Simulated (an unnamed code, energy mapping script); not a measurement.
# Spin model of LiRuS2 in the alpha-NaFeO2 structure from collinear orders

Wanted: the magnetic order of LiRuS2 in the alpha-NaFeO2 structure, its couplings and an estimate of its ordering temperature, by LDA+U (1.6 eV).

Calculated with the unnamed code; LDA with U = 1.6 eV on Ru d, ortho-atomic projectors, high accuracy preset, starting moments of 0.5 μB; plane waves, U on orthogonalised atomic orbitals unless named otherwise, collinear spin, no spin–orbit coupling.

In doubt: warnings of the run leave room for a lower electronic state (step 4), so energies may not be the lowest and differences between runs may mislead.

### 1. Set-up

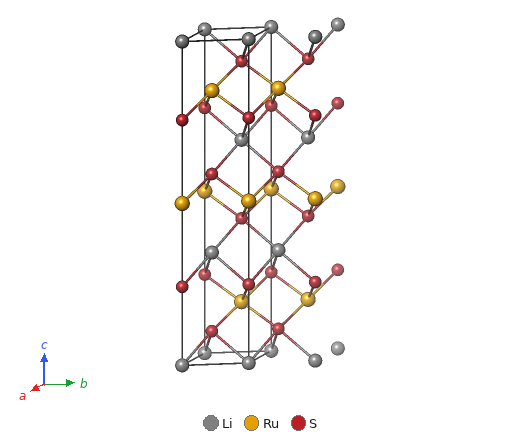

The starting structure, seen slightly off an axis (lithium grey, ruthenium orange, sulfur red). 1×2×1 cells are drawn. This picture shows the conventional cell, with its axes. Bonds to atoms that aren't drawn are left out. Some periodic images of atoms are drawn too.

This cell was built for the study (alpha-NaFeO2 prototype, lattice guessed from radii), not taken from an experiment; the compound need not form in this structure.

The cell was relaxed beforehand in the unnamed code under PBE with U = 2 eV on Ru d, ortho-atomic projectors, D3(BJ) dispersion, from parallel moments.

A Hubbard U penalises fractional filling of the shell. It raises the cost of virtual hops to the neighbours, so couplings that rest on such hops usually weaken. Settings are also changed on purpose: high accuracy preset, starting moments of 0.5 μB.

### 2. One set of occupation matrices for all orders

A corrected shell can settle in several orbital fillings. One parallel run, with an occupation width a fifth wider than the orders use, therefore is to supply the occupation matrices. All orders start from them.

input.yaml reads:

```yaml
crystal:
  lattice:
    - [1.757897225, 1.014922436, 5.714033014]
    - [-1.757897225, 1.014922436, 5.714033014]
    - [0.0, -2.029844872, 5.714033014]
  atoms:
    - { symbol: Li, position: [0.0, 0.0, 0.0] }
    - { symbol: Ru, position: [0.5, 0.5, 0.5], spin: 0.5 }
    - { symbol: S, position: [0.242709888, 0.242709888, 0.242709888] }
    - { symbol: S, position: [0.757290112, 0.757290112, 0.757290112] }
magnetization:
  spin_polarized: true
kpoints:
  mp_grid: { grid: [12, 12, 12] }
hamiltonian:
  xc: lda
  hubbard:
    sites: [{ species: Ru, l: d, u_eff: 1.6 }]
    projectors: ortho-atomic
scf:
  occupations: { method: fermi_dirac, width: 0.06 }
output:
  eigenvalues: true
accuracy: high
```

Started as:

```console
> dft run input.yaml --threads 4 --pin off --max-ram 8192MiB --backend cpu --events-out ev --progress --plain --runs-dir out
```

Numbers of over 12 decimals in the logs are rounded to 6 here.

Output:

```text
basis.fft_grid_basis auto: the FFT boxes are laid along the combinations [[1, 0, -1], [0, 1, -1], [0, 0, 1]] of the cell's own vectors, 3.516, 3.516 and 6.064 Å long. The dense box has 27×27×48 points. Along the cell's own vectors, as sized, it would have 48×48×48, 3.16 times as many. Of the 12 symmetry operations that the crystal satisfies within crystal.symmetry.tolerance (time reversal apart; of a slab, those that [...]
Engine: dft, aarch64-unknown-linux-gnu
Pseudopotentials: kind: paw
Pseudopotential: Li, paw, valence charge 3, recommended cutoff 420 eV (normal), Li.paw
Pseudopotential: Ru, paw, valence charge 16, recommended cutoff 420 eV (normal), Ru.paw
Pseudopotential: S, paw, valence charge 6, recommended cutoff 420 eV (normal), S.paw
Functional definition: SPW92
  exchange = slater_x
  correlation = pw_c
Crystal: 4 atoms, lattice volume = 61.167 Å³
Basis set: ecut = 420 eV, 1195 PW (Γ), FFT grids on a1−a3, a2−a3, a3
Bands: 20, of which v1, the nominal top of the filled ones, is band 16 counted from 1 (15 counted from 0)
Symmetry: 12 space group operations
Space group: R-3m (ITA 166), of the structure as read, at distance tolerance 3.9e-5 Å
Magnetic group: BNS 166.97 (UNI 1327), of the structure as read, at distance tolerance 3.9e-5 Å
k-points: 189 of 1728
Non-local potential: Li, projectors of the file, l = 0: 3, l = 1: 2, l = 2: 1
Non-local potential: Ru, projectors of the file, l = 0: 3, l = 1: 2, l = 2: 2, l = 3: 1
Non-local potential: S, projectors of the file, l = 0: 2, l = 1: 2, l = 2: 2
PAW form: soft (Blöchl's): semilocal exchange-correlation on the pseudo side does not see the compensation charge
PAW frozen core: Ru, regenerated for the run's functional, and the local potential with it (the file was generated under x = pbe(κ = 0.804, μ = 0.219515), c = pbe(β = 0.066725))
PAW frozen core: S, regenerated for the run's functional, and the local potential with it (the file was generated under x = pbe(κ = 0.804, μ = 0.219515), c = pbe(β = 0.066725))
PAW one-centre angular grid: Li, 110 points (default); XC on 64 Gauss nodes
PAW one-centre angular grid: Ru, 590 points (default); XC on 64 Gauss nodes
PAW one-centre angular grid: S, 110 points (default); XC on 64 Gauss nodes
Initial density: superposition of atomic densities (chi_scale 0.1, normalization cell, long waves kept (reshape's long-wave potential 0.02 eV rms))
Starting moments: Σ|m| = 0.5 μB on 1 of 4 sites
Initial wavefunctions: pseudopotential atomic-orbital guess
Functional: x = slater, c = lda
SCF iter   1: F=—  HF=-7700.245415 eV  |F-HF|=—  |Δ(HF+E_count)|=         —  Δρ=3.26e-2 (↑3.26e-2 ↓2.72e-2)  dr2=1.38e0  dr2_m=2.35e-2  M=0.688 μB ∫|m|=0.690 μB  β_m=1.00  ethr=3.10e-3  ⟨swp⟩=5.1  Hψ=34211  notcnv=0
[...]
iter 17 did not close the SCF: its close was put off for a magnetic moment that had not settled (scf_convergence_deferred on its scf_iter line)
SCF iter  17: F=-7700.270180 eV  HF=-7700.270180 eV  |F-HF|=1.09e-9  |Δ(HF+E_count)|=   5.78e-8  Δρ=1.57e-6 (↑1.16e-6 ↓1.57e-6)  dr2=2.45e-9  dr2_m=8.13e-10  M=0.814 μB ∫|m|=0.818 μB  β_m=0.99  ethr=2.65e-10  ⟨swp⟩=1.3  Hψ=21857  notcnv=0
SCF iter  18: F=-7700.270180 eV  HF=-7700.270180 eV  |F-HF|=1.83e-10  |Δ(HF+E_count)|=  9.51e-10  Δρ=2.90e-7 (↑1.98e-7 ↓2.90e-7)  dr2=2.69e-10  dr2_m=8.96e-12  M=0.814 μB ∫|m|=0.818 μB  ethr=7.91e-12  ⟨swp⟩=1.0  Hψ=22279  notcnv=0
SCF 1 converged in 18 iterations: F = -7700.270180 eV  dr2 = 2.69e-10
[...]
Starting moments: Σ|m| = 0.5 μB on 1 of 4 sites; this step starts from the density that it was given
[...]
spin=Collinear: Kerker preconditioning applied to the charge; magnetization (m = ρ↑ − ρ↓) channel mixes plain (no charge-response kernel on spin).
[...]
SCF 2 converged in 6 iterations: F = -7700.270180 eV  dr2 = 9.12e-10
an SCF from another whole filling of 1 corrected shell (2 electrons), with the run's symmetry operations kept, reached no lower state that the run goes on to. This is no proof of a minimum. Whole fillings of corrected shells: 1 of 1 tried, 0 with no close
SCF converged after 18 iterations
Magnetization: 0.8139 μB (15.9069 up, 15.0931 down)
Absolute magnetization: 0.8178 μB (∫|ρ↑−ρ↓|, with the PAW one-centre terms)
Spin contamination: 0.0035 ħ² per cell (⟨S²⟩ above its minimum at these occupations)
Per-site moments (μB) at R_I (Å): [(0.00612632, 1.054384), (0.537437, 0.995099), (0.062508, 0.995099), (0.062508, 0.995099)]
Free energy (F): -7700.270180 eV
Harris-Foulkes:  -7700.270180 eV  (|F-HF|=1.83e-10)
Internal energy: -7700.229152 eV  (E = F + TS)
E sigma→0 (E₀):  -7700.249666 eV
Entropy (-TS):   -0.041028 eV (-10.257 meV/atom)
Fermi energy:    9.648276 eV
--- Per-component energies (eV) ---
  E_band       = -289.867161
  E_kinetic    = 753.298600
  E_local      = -2761.580398  (includes V_loc(G=0)·N_el)
  E_nonlocal   = 376.517021
  E_hartree    = 1011.173605
  E_xc         = -392.980010
  E_vxc        = -428.673643  (∫ρ·V_xc dr)
  E_hubbard    = 1.312615  (on-site DFT+U / exact-exchange correction)
  E_vhub       = -3.137176  (the Hubbard potential's part of the band-sum identity)
  E_paw        = -4498.533825  (= ΣΔE_a)
  E_vpaw       = -248.639237  (= ΣTr[D̂ρ^β])
  E_aug_tail   = -0.000208  (compensation charges beyond the density's cutoff)
  E_ewald      = -2190.314632
  E_core_change = 0.878080  (= ΣΔE_core)
  E_smearing   = -0.041028  (= −TS)
  E_closure    = 0.000000  (closes the sum)
  Σ components = -7700.270180   (vs F -7700.270180, Δ=0.00e0)
--- Band table (eV; the first three rows and the last of 378) ---
  k-point 0 ↑: bands = [... 12 lower, 8.6181, 8.7707, 8.8138, 8.8138, 12.3041, 12.3041, 14.2216, 14.9793]
  k-point 1 ↑: bands = [... 12 lower, 8.3727, 8.8059, 8.9977, 9.0499, 11.7917, 12.1608, 14.7383, 15.2808]
  k-point 2 ↑: bands = [... 12 lower, 8.1541, 8.6491, 9.2685, 9.2687, 11.3154, 11.8755, 15.2420, 15.8989]
  k-point 188 ↓: bands = [... 12 lower, 8.1273, 8.7672, 8.7672, 9.7612, 12.5190, 12.5190, 15.0879, 15.8575]
Occupation matrices written to <dir>
```

The job ended after 39 s (4 threads of Arm Neoverse V2, shared host; peak memory 1.3 GiB; 2.6 min of CPU time).

The column dr2 measures how far the density is from self-consistency, as an energy; F and HF (Harris–Foulkes) agree once it is small.

The run finished with changed settings (acc = "high" and start = 0.5); it serves as a test.

### 3. Parallel start in cell A (8 atoms)

Each cell gets its own parallel run on the same mesh, so that most of the mesh error cancels in the differences.

input.yaml reads:

```yaml
crystal:
  lattice:
    - [1.757897225, -3.044767308, 0.0]
    - [1.757897225, 1.014922436, 5.714033014]
    - [-5.273691675, -3.044767308, 0.0]
  atoms:
    - { symbol: Li, position: [0.5, 0.0, 0.5] }
    - { symbol: Li, position: [0.0, 0.0, 0.0] }
    - { symbol: Ru, position: [0.5, 0.5, 0.0], spin: 0.5 }
    - { symbol: Ru, position: [0.0, 0.5, 0.5], spin: 0.5 }
    - { symbol: S, position: [0.5, 0.728129664, 0.742709888] }
    - { symbol: S, position: [0.0, 0.728129664, 0.242709888] }
    - { symbol: S, position: [0.5, 0.271870336, 0.257290112] }
    - { symbol: S, position: [0.0, 0.271870336, 0.757290112] }
magnetization:
  spin_polarized: true
kpoints:
  mp_grid: { grid: [10, 7, 7] }
hamiltonian:
  xc: lda
  hubbard:
    sites:
      - { species: Ru, l: d, u_eff: 1.6 }
      - { site: 2, l: d, u_eff: 1.6, starting_ns: [{ spin: up, occupation_matrix: ru2_major }, { spin: down, occupation_matrix: ru2_minor }] }
      - { site: 3, l: d, u_eff: 1.6, starting_ns: [{ spin: up, occupation_matrix: ru2_major }, { spin: down, occupation_matrix: ru2_minor }] }
    projectors: ortho-atomic
    occupation_matrices:
      ru2_major:
        matrix:
          - [0.945, 0.0, 0.0, 0.0, 0.0]
          - [0.0, 0.657, 0.0, 0.0, 0.211]
          - [0.0, 0.0, 0.657, 0.211, 0.0]
          - [0.0, 0.0, 0.211, 0.821, 0.0]
          - [0.0, 0.211, 0.0, 0.0, 0.821]
      ru2_minor:
        matrix:
          - [0.698, 0.0, 0.0, 0.0, 0.0]
          - [0.0, 0.602, 0.0, 0.0, 0.148]
          - [0.0, 0.0, 0.602, 0.148, 0.0]
          - [0.0, 0.0, 0.148, 0.7, 0.0]
          - [0.0, 0.148, 0.0, 0.0, 0.7]
scf:
  occupations: { method: fermi_dirac, width: 0.05 }
output:
  eigenvalues: true
accuracy: high
```

Output:

```text
[...]
Crystal: 8 atoms, lattice volume = 122.335 Å³
Basis set: ecut = 420 eV, 2391 PW (Γ)
Bands: 40, of which v1, the nominal top of the filled ones, is band 31 counted from 1 (30 counted from 0)
Symmetry: 8 space group operations
[...]
k-points: 150 of 490
[...]
Starting moments: Σ|m| = 1 μB on 2 of 8 sites
[...]
SCF iter   1: F=—  HF=-15401.060366 eV  |F-HF|=—  |Δ(HF+E_count)|=         —  Δρ=3.56e-2 (↑3.56e-2 ↓3.04e-2)  dr2=3.27e0  dr2_m=7.77e-2  M=1.527 μB ∫|m|=1.529 μB  β_m=1.00  ethr=3.10e-3  ⟨swp⟩=7.3  Hψ=47359  notcnv=0  defer=1
[...]
SCF iter  16: F=-15400.528007 eV  HF=-15400.528007 eV  |F-HF|=4.89e-10  |Δ(HF+E_count)|=   1.17e-8  Δρ=8.99e-7 (↑4.52e-7 ↓8.99e-7)  dr2=1.38e-9  dr2_m=3.00e-10  M=1.667 μB ∫|m|=1.675 μB  ethr=1.20e-11  ⟨swp⟩=1.0  Hψ=33540  notcnv=0
SCF 1 converged in 16 iterations: F = -15400.528007 eV  dr2 = 1.38e-9
[...]
SCF converged after 16 iterations
Magnetization: 1.6669 μB (31.8335 up, 30.1665 down)
Absolute magnetization: 1.6750 μB (∫|ρ↑−ρ↓|, with the PAW one-centre terms)
[...]
Per-site moments (μB) at R_I (Å): [(0.0062989, 1.054384), (0.0062989, 1.054384), (0.550738, 0.995099), (0.550738, 0.995099), (0.063918, 0.995099), (0.063918, 0.995099), (0.063918, 0.995099), (0.063918, 0.995099)]
Free energy (F): -15400.528007 eV
[...]
Internal energy: -15400.469714 eV  (E = F + TS)
E sigma→0 (E₀):  -15400.498861 eV
Entropy (-TS):   -0.058294 eV (-7.287 meV/atom)
Fermi energy:    9.650032 eV
[...]
--- Specified on-site occupations, and those of the state reported ---
  electrons in the specified blocks: 14.4060 specified, 14.4030 found
  site 2 (l=d) ↓: largest change of an orbital's occupation 0.0110; electrons 3.3020 specified, 3.2936 found; spectral distance 0.0110
[...]
site 2 (l=d) ↑: largest change of an orbital's occupation 0.0030; electrons 3.9010 specified, 3.9079 found; spectral distance 0.0036
[...]
--- Band table (eV; the first three rows and the last of 300) ---
  k-point 0 ↑: bands = [... 27 lower, 8.6015, 8.7706, 8.8146, 8.8148, 8.8870, 12.3015, 12.3018, 12.4894, ... 5 higher]
  k-point 1 ↑: bands = [... 27 lower, 8.5990, 8.7646, 8.9279, 8.9566, 9.0434, 11.9391, 12.1377, 12.3876, ... 5 higher]
  k-point 2 ↑: bands = [... 27 lower, 8.6685, 8.8276, 9.0149, 9.1935, 9.2546, 11.4803, 11.8353, 12.1341, ... 5 higher]
  k-point 149 ↓: bands = [... 27 lower, 8.8424, 9.3363, 9.3363, 9.6071, 9.6071, 11.6549, 11.6549, 12.2956, ... 5 higher]
Occupation matrices written to <dir>
```

Wall time 30 s (4 threads); peak memory 1.4 GiB.

The run ends ferromagnetic.

### 4. Compensated +− start in cell A (8 atoms)

This order reverses 8 of the 12 neighbours at 6.08 Å, counted for an average magnetic atom.

Edit input.yaml of step 3 so:

```diff
@@ -9,3 +9,3 @@
     - { symbol: Ru, position: [0.5, 0.5, 0.0], spin: 0.5 }
-    - { symbol: Ru, position: [0.0, 0.5, 0.5], spin: 0.5 }
+    - { symbol: Ru, position: [0.0, 0.5, 0.5], spin: -0.5 }
     - { symbol: S, position: [0.5, 0.728129664, 0.742709888] }
@@ -24,3 +24,3 @@
       - { site: 2, l: d, u_eff: 1.6, starting_ns: [{ spin: up, occupation_matrix: ru2_major }, { spin: down, occupation_matrix: ru2_minor }] }
-      - { site: 3, l: d, u_eff: 1.6, starting_ns: [{ spin: up, occupation_matrix: ru2_major }, { spin: down, occupation_matrix: ru2_minor }] }
+      - { site: 3, l: d, u_eff: 1.6, starting_ns: [{ spin: up, occupation_matrix: ru2_minor }, { spin: down, occupation_matrix: ru2_major }] }
     projectors: ortho-atomic
```

Output:

```text
[...]
Crystal: 8 atoms, lattice volume = 122.335 Å³
Basis set: ecut = 420 eV, 2391 PW (Γ)
Bands: 40, of which v1, the nominal top of the filled ones, is band 31 counted from 1 (30 counted from 0)
Symmetry: 4 space group operations
[...]
k-points: 150 of 490
[...]
Starting moments: Σ|m| = 1 μB on 2 of 8 sites
Starting magnetic order: antiferromagnet; a translation exchanges its spin sublattices: spin-degenerate at every k-point
[...]
the translation (0.5, 0, 0.5) carries every atom to within crystal.symmetry.tolerance of an atom of its element with the starting moment reversed, but both spin channels are solved: the dense FFT box has an odd point count along it
SCF iter   1: F=—  HF=-15401.002695 eV  |F-HF|=—  |Δ(HF+E_count)|=         —  Δρ=3.27e-2 (↑3.27e-2 ↓3.27e-2)  dr2=3.09e0  dr2_m=5.40e-2  M=0.000 μB ∫|m|=1.114 μB  β_m=1.00  ethr=3.10e-3  ⟨swp⟩=6.2  Hψ=45914  notcnv=0  defer=69
[...]
SCF iter  15: F=—  HF=-15400.497180 eV  |F-HF|=—  |Δ(HF+E_count)|=   2.32e-4  Δρ=7.25e-4 (↑7.25e-4 ↓7.23e-4)  dr2=7.87e-6  dr2_m=5.86e-4  M=0.000 μB ∫|m|=0.855 μB  β_m=0.30  ethr=4.78e-9  ⟨swp⟩=2.1  Hψ=20459  notcnv=0  defer=1170
[...]
spin-set hold released at iteration 15 (site moments' squared step at or under half its running peak, from the soft ceiling on): the magnetisation degrees of freedom join the quasi-Newton model from the next iteration; the mixer history was flushed
SCF iter  16: F=—  HF=-15400.497390 eV  |F-HF|=—  |Δ(HF+E_count)|=   2.10e-4  Δρ=6.92e-4 (↑6.90e-4 ↓6.92e-4)  dr2=1.28e-5  dr2_m=5.31e-4  M=0.000 μB ∫|m|=0.842 μB  β_m=0.12  ethr=4.78e-9  ⟨swp⟩=2.0  Hψ=20404  notcnv=0  defer=1170
[...]
SCF iter  33: F=-15400.500208 eV  HF=-15400.500208 eV  |F-HF|=2.57e-8  |Δ(HF+E_count)|=   8.21e-8  Δρ=8.07e-6 (↑8.07e-6 ↓7.34e-6)  dr2=3.67e-8  dr2_m=4.40e-8  M=-0.001 μB ∫|m|=0.309 μB  ethr=7.28e-11  ⟨swp⟩=3.3  Hψ=33998  notcnv=0
SCF 1 converged in 33 iterations: F = -15400.500208 eV  dr2 = 3.67e-8
[...]
Following the negative reading down, search 1: the free energy F (with its fill's electron-count term) along its direction. At the converged state itself: F - F(close) = -1.237e-10 eV
  point 1 (+, 4.0e-4 eV away): F - F(close) = -4.036e-5 eV
  point 2 (+, 1.6e-3 eV away): F - F(close) = -1.567e-4 eV
  point 3 (+, 6.4e-3 eV away): F - F(close) = -6.114e-4 eV
  point 4 (+, 2.6e-2 eV away): F - F(close) = -2.313e-3 eV
  point 5 (+, 1.0e-1 eV away): F - F(close) = -7.485e-3 eV
  point 6 (+, 4.1e-1 eV away): F - F(close) = -7.714e-3 eV
  point 7 (+, 1.6e0 eV away): F - F(close) = +1.039e-1 eV
  point 8 (-, 2.6e-2 eV away): F - F(close) = -2.093e-3 eV
  point 9 (-, 1.0e-1 eV away): F - F(close) = -5.982e-3 eV
  point 10 (-, 4.1e-1 eV away): F - F(close) = +2.354e-3 eV
[...]
SCF 2 converged in 16 iterations: F = -15400.528007 eV  dr2 = 4.49e-10
WARN: the starting moments were not kept: 1 of 2 ended reversed and 1 kept their direction, counting a site from 0.1 of the cell's largest site moment. The largest reversed, site 2 (counted from 0, in the order of the report's site_moments_mub), started with +0.5 μB and closes at -5.5e-1 μB in its sphere. The starting moments cancel, and the net magnetisation is 1.7e0 μB in size, over 0.1 of its absolute magnetisatio [...]
The result is that of the SCF that stage 1 started: 0.028 eV lower in free energy than the state whose close was followed first; 33 iterations were spent on what was left
SCF converged after 16 iterations
Magnetization: -1.6670 μB (30.1665 up, 31.8335 down)
Absolute magnetization: 1.6750 μB (∫|ρ↑−ρ↓|, with the PAW one-centre terms)
[...]
Per-site moments (μB) at R_I (Å): [(-0.00629954, 1.054384), (-0.0062986, 1.054384), (-0.550741, 0.995099), (-0.550779, 0.995099), (-0.063921, 0.995099), (-0.063923, 0.995099), (-0.063921, 0.995099), (-0.063923, 0.995099)]
Free energy (F): -15400.528007 eV
[...]
Internal energy: -15400.469716 eV  (E = F + TS)
E sigma→0 (E₀):  -15400.498861 eV
Entropy (-TS):   -0.058292 eV (-7.286 meV/atom)
Fermi energy:    9.650046 eV
[...]
--- Specified on-site occupations, and those of the state reported ---
  electrons in the specified blocks: 14.4060 specified, 14.4030 found
[...]
--- Band table (eV; the first three rows and the last of 300) ---
  k-point 0 ↑: bands = [... 27 lower, 8.9015, 8.9017, 9.1742, 9.3112, 9.6154, 12.5144, 12.5145, 12.7071, ... 5 higher]
  k-point 1 ↑: bands = [... 27 lower, 8.9123, 9.1230, 9.2202, 9.5023, 9.6431, 12.1462, 12.3449, 12.6013, ... 5 higher]
  k-point 2 ↑: bands = [... 27 lower, 8.8792, 9.3532, 9.4552, 9.6975, 9.7317, 11.6964, 12.0313, 12.3378, ... 5 higher]
  k-point 149 ↓: bands = [... 27 lower, 8.2965, 8.6777, 8.6777, 9.0927, 9.0927, 11.4327, 11.4327, 12.0630, ... 5 higher]
Occupation matrices written to <dir>
```

Elapsed: 2.9 min, on 4 threads; peak memory 1.8 GiB.

The run ends ferromagnetic, not as typed: a moment turned or collapsed in the SCF or in the program's search for a lower state.

(Part 1 of 3 ends here.)

[Logs and program files are shortened in this print: banners, set-up blocks, solver, clock and traceback lines can be left out without a mark of their own.]

[Logs are printed without paths, hosts, clocks, repeated set-up lines and the standing remarks that a program may print on its own settings, such as how far it seeks lower states.]

[Hosts, paths, dates, database ids (printed as entryN), source tags and the programs' standing remarks are cut or masked in the printed files.]

[Where a cell is said to come from a database of computed structures, the database is the Materials Project.]
